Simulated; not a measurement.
# Resistance of the fcc Pt(111) / fcc Ir(111) interface, part 3 of 3

How much resistance does one fcc Pt(111) / fcc Ir(111) interface add to a current across the layers?

unnamed code; plane-wave DFT, PBE, PAW files; ballistic transport by layer matching (Landauer), zero bias; PAW set soft_1 (the session's first sound run).

So far, transmission per spin nearest the Fermi level: step 2 (transmission: PBE) 0.946; step 6 (LDA) 0.961; step 8 (r2SCAN, cutoff 500 eV) 0.927; step 10 (k-mesh 15×15×1, in plane spacing 2.7731 Å, lattice of Pt, PBE) 1.02; step 12 (in plane spacing 2.7149 Å, lattice of Ir, PBE) 0.882.

## 13. Resistance: PBE on the upper metal's lattice

This step: plane-wave DFT, PBE, PAW files; ballistic transport by layer matching (Landauer), zero bias; specific resistance of one interface, 1/T less the mean of the leads' 1/N; PAW set soft_1.

This step gave:

```
area resistance                                           : 0.3817 fΩ m²
T over the leads' mean channel count                      : 0.5937
twice the interface resistance (2AR, or 2AR* for magnets) : 0.7634 fΩ m²
```

Twice the interface resistance is 0.763 fΩ m² here, against 0.732 in the first run; 59.4 % of the two leads' mean channel count pass, 59.4 % before.

## 14. Transmission: PBE with spin-orbit coupling, k-mesh 13×13×1, least span asked of the mesh across the current 70 Å

Heavy elements are present, so the run is repeated with two-component spinors; it costs several times more and takes a coarser mesh. To save time only the energies from -0.04 to 0.04 eV are solved. The mesh is 30×30 and the cutoff, the files' own for this level, 420 eV.

This step: plane-wave DFT, PBE, fully relativistic PAW files, spin-orbit coupling; ballistic transport by layer matching (Landauer), zero bias; PAW set soft_1.

input.yaml

```yaml
crystal:
  lattice:
    - [2.7439985751, 0.0, 0.0]
    - [-1.3719992875, 2.376372474, 0.0]
    - [0.0, 0.0, 40.3420154922]
  atoms:
    - { symbol: Pt, position: [0.0, 0.0, 0.0247880526] }
    - { symbol: Pt, position: [0.3333333333, 0.6666666667, 0.0821125622] }
    - { symbol: Pt, position: [0.6666666667, 0.3333333333, 0.1394370719] }
    - { symbol: Pt, position: [0.0, 0.0, 0.1967615816] }
    - { symbol: Pt, position: [0.3333333333, 0.6666666667, 0.2540860913] }
    - { symbol: Pt, position: [0.6666666667, 0.3333333333, 0.3114106009] }
    - { symbol: Pt, position: [0.0, 0.0, 0.3687351106] }
    - { symbol: Pt, position: [0.3333333333, 0.6666666667, 0.4260596203] }
    - { symbol: Pt, position: [0.6666666667, 0.3333333333, 0.48338413] }
    - { symbol: Ir, position: [0.0, 0.0, 0.5389396855] }
    - { symbol: Ir, position: [0.3333333333, 0.6666666667, 0.5927262869] }
    - { symbol: Ir, position: [0.6666666667, 0.3333333333, 0.6465128884] }
    - { symbol: Ir, position: [0.0, 0.0, 0.7002994898] }
    - { symbol: Ir, position: [0.3333333333, 0.6666666667, 0.7540860913] }
    - { symbol: Ir, position: [0.6666666667, 0.3333333333, 0.8078726927] }
    - { symbol: Ir, position: [0.0, 0.0, 0.8616592941] }
    - { symbol: Ir, position: [0.3333333333, 0.6666666667, 0.9154458956] }
    - { symbol: Ir, position: [0.6666666667, 0.3333333333, 0.969232497] }
kpoints:
  mp_grid: { grid: [13, 13, 1] }
hamiltonian:
  xc: pbe
  pseudopotentials: { kind: paw_fr, paw: { folder: soft_1 } }
scf:
  occupations: { method: fermi_dirac, width: 0.1 }
output:
  transmission:
    leads: [[3, 4], [12, 13]]
    kmesh: [30, 30]
    e_range: [-0.04, 0.04]
    de: 0.04
magnetization:
  noncollinear: true
  spin_orbit: true
```

Run with:

```
$ dft run input.yaml --threads 4 --pin off --max-ram 15360MiB --backend cpu --events-out ev --progress --plain --runs-dir out
```

Numbers of over 12 decimals in the logs are rounded to 6 here.

The log of the run:

```text
[...]
non-collinear run that drives no moment, with spin-orbit: no starting moment large enough to seed its density (crystal.atoms[].spin), no starting occupations that ask for one, no magnetisation constraint and no magnetic field, so the semilocal B_xc is pinned to zero
Crystal: 18 atoms, lattice volume = 263.061 Å³
Basis set: ecut = 420 eV, 5169 PW (Γ)
Bands: 378, of which v1, the nominal top of the filled ones, is band 315 counted from 1 (314 counted from 0)
Symmetry: 12 space group operations + 12 with time reversal
[...]
k-points: 21 of 169
Projection manifold: j_resolved (fully-relativistic pseudo-atomic orbitals)
[...]
SCF iter   1: F=—  HF=-220773.473140 eV  |F-HF|=—  |Δ(HF+E_count)|=         —  Δρ=1.92e-1  dr2=7.29e3  dr2_m=0.00e0 (ungated)  ethr=3.10e-3  |M|=0.00e0 ∫|m|=0.00e0 μB  |m|>n=0.0e0 m-floor=0.0e0 τ_xc=0.0e0  β_m=0.30  ⟨swp⟩=5.1  Hψ=16511  notcnv=0  defer=306
[...]
spin=Noncollinear: Kerker preconditioning applied to the charge; magnetization (m_x, m_y, m_z) channels mix plain (no charge-response kernel on spin).
SCF iter   2: F=—  HF=-220755.009073 eV  |F-HF|=—  |Δ(HF+E_count)|=    1.85e1  Δρ=5.52e-2  dr2=1.89e1  dr2_m=0.00e0 (ungated)  ethr=3.10e-3  |M|=0.00e0 ∫|m|=0.00e0 μB  |m|>n=0.0e0 m-floor=0.0e0 τ_xc=0.0e0  β_m=0.30  ⟨swp⟩=2.0  Hψ=7263  notcnv=0  defer=514
[...]
SCF iter  18: F=-220753.061372 eV  HF=-220753.061372 eV  |F-HF|=1.24e-8  |Δ(HF+E_count)|=   1.95e-9  Δρ=4.42e-7  dr2=1.26e-8  dr2_m=0.00e0 (ungated)  ethr=3.17e-11  |M|=0.00e0 ∫|m|=0.00e0 μB  |m|>n=0.0e0 m-floor=0.0e0 τ_xc=0.0e0  ⟨swp⟩=8.4  Hψ=9324  notcnv=0
SCF 1 converged in 18 iterations: F = -220753.061372 eV  dr2 = 1.26e-8
[...]
transmission: 364 of 3640 steps passed
transmission: 736 of 3640 steps passed
[...]
transmission: 3640 of 3640 steps passed
SCF converged after 18 iterations
Magnetization: |M| = 0.0000 μB,  M = (+0.0000, +0.0000, +0.0000) μB
Absolute magnetization: 0.0000 μB (∫|m|)
  site 0: m = (+0.0000, +0.0000, +0.0000) μB, |m| = 0.0000 μB  (R = 1.13 Å)
  site 1: m = (+0.0000, +0.0000, +0.0000) μB, |m| = 0.0000 μB  (R = 1.13 Å)
  site 2: m = (+0.0000, +0.0000, +0.0000) μB, |m| = 0.0000 μB  (R = 1.13 Å)
  site 3: m = (+0.0000, +0.0000, +0.0000) μB, |m| = 0.0000 μB  (R = 1.13 Å)
  site 4: m = (+0.0000, +0.0000, +0.0000) μB, |m| = 0.0000 μB  (R = 1.13 Å)
  site 5: m = (+0.0000, +0.0000, +0.0000) μB, |m| = 0.0000 μB  (R = 1.13 Å)
  site 6: m = (+0.0000, +0.0000, +0.0000) μB, |m| = 0.0000 μB  (R = 1.13 Å)
  site 7: m = (+0.0000, +0.0000, +0.0000) μB, |m| = 0.0000 μB  (R = 1.13 Å)
  site 8: m = (+0.0000, +0.0000, +0.0000) μB, |m| = 0.0000 μB  (R = 1.13 Å)
  site 9: m = (+0.0000, +0.0000, +0.0000) μB, |m| = 0.0000 μB  (R = 1.11 Å)
  site 10: m = (+0.0000, +0.0000, +0.0000) μB, |m| = 0.0000 μB  (R = 1.11 Å)
  site 11: m = (+0.0000, +0.0000, +0.0000) μB, |m| = 0.0000 μB  (R = 1.11 Å)
  site 12: m = (+0.0000, +0.0000, +0.0000) μB, |m| = 0.0000 μB  (R = 1.11 Å)
  site 13: m = (+0.0000, +0.0000, +0.0000) μB, |m| = 0.0000 μB  (R = 1.11 Å)
  site 14: m = (+0.0000, +0.0000, +0.0000) μB, |m| = 0.0000 μB  (R = 1.11 Å)
  site 15: m = (+0.0000, +0.0000, +0.0000) μB, |m| = 0.0000 μB  (R = 1.11 Å)
  site 16: m = (+0.0000, +0.0000, +0.0000) μB, |m| = 0.0000 μB  (R = 1.11 Å)
  site 17: m = (+0.0000, +0.0000, +0.0000) μB, |m| = 0.0000 μB  (R = 1.11 Å)
Free energy (F): -220753.061372 eV
[...]
Internal energy: -220752.314759 eV  (E = F + TS)
E sigma→0 (E₀):  -220752.688065 eV
Entropy (-TS):   -0.746613 eV (-41.479 meV/atom)
Fermi energy:    24.676633 eV
[...]
--- Band table (eV; the first three rows and the last of 21) ---
  k-point 0: bands = [... 311 lower, 23.4385, 23.4591, 23.4591, 23.4684, 23.4684, 23.4918, 23.4918, 23.5269, ... 59 higher]
  k-point 1: bands = [... 311 lower, 23.3276, 23.3683, 23.3683, 23.4313, 23.4313, 23.5374, 23.5374, 23.6088, ... 59 higher]
  k-point 2: bands = [... 311 lower, 23.2584, 23.3659, 23.3659, 23.5363, 23.5363, 23.6168, 23.6168, 23.6485, ... 59 higher]
  k-point 20: bands = [... 311 lower, 25.0365, 25.1002, 25.1002, 25.1303, 25.1303, 25.2656, 25.2656, 25.2669, ... 59 higher]
--- Transmission ---
  basis      : 55 plane waves across, 40 finite elements along
  points     : 91, standing for a mesh of 30 x 30
[...]
channels       : 2.468889e0 of both spins
[...]
slowest decay  : 0.0888 /Å at (0.3667, 0.2667)
[...]
channels       : 2.937778e0 of both spins
[...]
slowest decay  : 0.0871 /Å at (0.4000, 0.1667)
  junction   : crystal 0 to crystal 1, 10.71 to 28.64 Å
    transmission   : 1.584483e0 of both spins
[...]
```

Wall time 9 min (4 threads of Arm Neoverse V1, shared host); peak memory 5.9 GiB; 34 min of CPU time.

Numbers from this step:

| Property | Result |
| --- | --- |
| free energy | -220753.0614 eV |
| energy at zero smearing | -220752.6881 eV |
| Fermi energy | 24.68 eV |
| cell area | 6.521 Å² |
| step of the lead's potential | 2.1 meV |
| step of the upper lead's potential | 4.9 meV |

Both spins together. The transmission, zone mean by energy, zero at the Fermi level:

```csv
energy (eV),"transmission, zone mean"
-0.0400,1.63
0.0000,1.58
0.0400,1.55
```

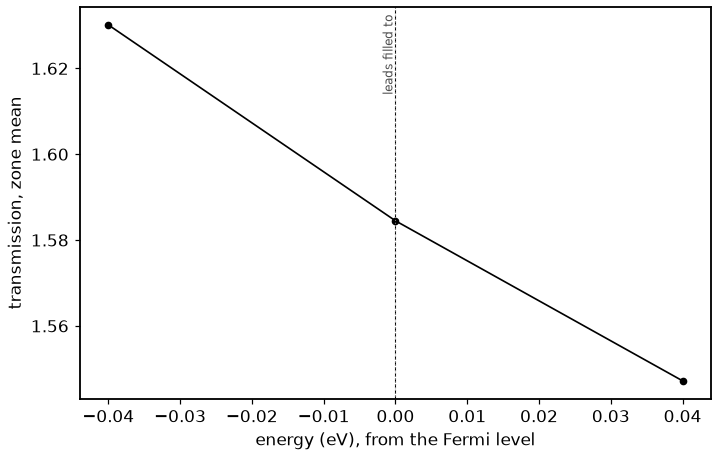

Transmission, zone mean, plotted against energy.

Over the solved energies the transmission, both spins together, lies between 1.55 and 1.63, out of 2.48 channels of the lead on average (up to 2.71).

## 15. Resistance: PBE with spin-orbit coupling

This step: plane-wave DFT, PBE, fully relativistic PAW files, spin-orbit coupling; ballistic transport by layer matching (Landauer), zero bias; specific resistance of one interface, 1/T less the mean of the leads' 1/N; PAW set soft_1.

This step gave:

```yaml
area_resistance: 0.4371 fΩ m²
t_over_the_leads_mean_channel_count: 0.5833
twice_the_interface_resistance_2ar_or_2ar_star_for_magnets: 0.8741 fΩ m²
```

Twice the interface resistance is 0.874 fΩ m² here, against 0.732 in the first run; 58.3 % of the two leads' mean channel count pass, 59.4 % before.

## 16. What came out

```
2AR, PBE                              : 0.732 fΩ m²
2AR, LDA                              : 0.724 fΩ m²
2AR, r2SCAN                           : 0.741 fΩ m²
2AR, PBE on the lower metal's lattice : 0.699 fΩ m²
2AR, PBE on the upper metal's lattice : 0.763 fΩ m²
2AR, PBE with spin-orbit coupling     : 0.874 fΩ m²
```

In words: One interface gives 2AR = 0.732 fΩ m² (PBE). The functionals span 0.724 to 0.741 fΩ m². A mesh a third as fine gives 0.741 against 0.732 fΩ m². With a misfit of 2.1 %, the choice of the common lattice gives 0.699 on the lower metal's and 0.763 fΩ m² on the upper one's. Spin-orbit coupling changes it from 0.73 to 0.87 fΩ m², on a coarser mesh. The formula assumes diffuse scattering between interfaces; layers sit on ideal sites at each metal's own atomic volume.

[Logs are printed without paths, hosts, clocks, repeated set-up lines and the standing remarks that a program may print on its own settings, such as how far it seeks lower states.]

[Hosts, paths, dates, database ids (printed as entryN), source tags and the programs' standing remarks are cut or masked in the printed files.]
